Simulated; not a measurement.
Abstraction of Cl: CHBrClF + CH2F → CHBrF + CH2ClF

Species: CHBrClF (bromochlorofluoromethane) `FC(Cl)Br`, singlet; CH2F `[CH2]F`, doublet; CHBrF `F[CH]Br`, doublet; CH2ClF `FCCl`, singlet. A radical takes Cl: the energy is the difference in strength between two C–Cl bonds in different surroundings.

Shapes, held fixed at every level: PBE0-D4/def2-TZVP. Programs: an electronic-structure code. The zero-point and thermal change to 298 K, harmonic and unscaled (PBE0-D4/def2-TZVP), is +4.6 kJ/mol.

```csv
level,kind,ΔH(298 K) (kJ/mol),less CCSD(T)/def2-TZVPP
HF/def2-SVP,Hartree–Fock,-24.9,-7.3
SPW92/def2-TZVPP,LDA,-22.2,-4.6
B3LYP-D4/def2-TZVPP,global hybrid,-19.5,-1.9
PBE0-D4/def2-TZVPP,global hybrid,-20.2,-2.6
wB97M-V/def2-TZVPP,range-separated hybrid,-16.8,+0.8
CCSD(T)/def2-SVP,coupled cluster or CI,-16.9,+0.7
CCSD(T)/def2-TZVPP,coupled cluster or CI,-17.6,0.0
```

The highest level, CCSD(T)/def2-TZVPP, gives ΔH(298 K) = -17.6 kJ/mol; the levels span -24.9 to -16.8. The column of differences is taken from that level and isn't an error. No measured value is set beside it here. Open shells run unrestricted unless RO is named. Relativity is left out for Br unless named. Correlated rows may include outer-core shells of Br, which these sets cover unevenly.

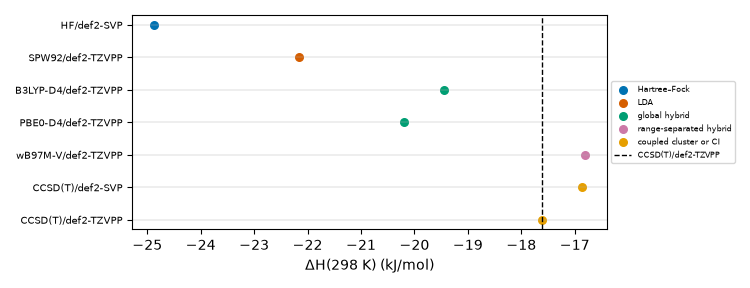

The values of the table, level by level.

Time and hardware: 28 timed runs behind this (inputs of 4 to 5 atoms) took 0.35 to 66 s of wall time each (median 2.5 s), on 2 to 4 threads of Arm Neoverse V2 (where recorded). Among them: PBE0-D4/def2-TZVPP single point (4 runs), 0.6 to 2.6 s each; PBE0-D4/def2-TZVP vibrational analysis (4 runs), 8 to 66 s each. Each time covers all that its run computed. Some hosts were shared, so the times are rough. The program was a development build.
